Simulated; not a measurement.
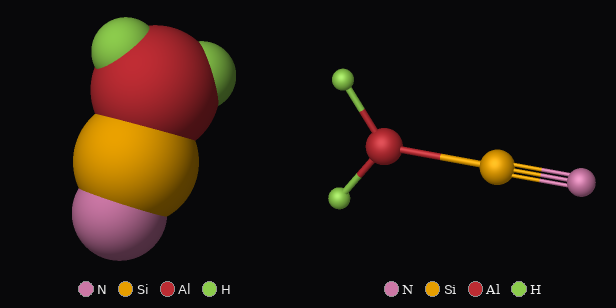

The picture comes from a calculation with the program.

Two views of one molecule.

Geometry: atoms displaced at random (about 0.07 Å) from a stationary point of GFN2-xTB.

What does the picture show?

It has 5 atoms: 1 aluminium, 2 hydrogen, 1 nitrogen and 1 silicon (AlH2NSi). As SMILES it reads `N#[Si][AlH2]`. All atoms lie on one plane. Coordination: 1 Si linear; 1 Al trigonal planar.

Cost: the CCSD(T)/def2-TZVPP run behind this (5 atoms in its input) needed 35 s of wall time on 4 threads (processor not recorded). The program was a development build.
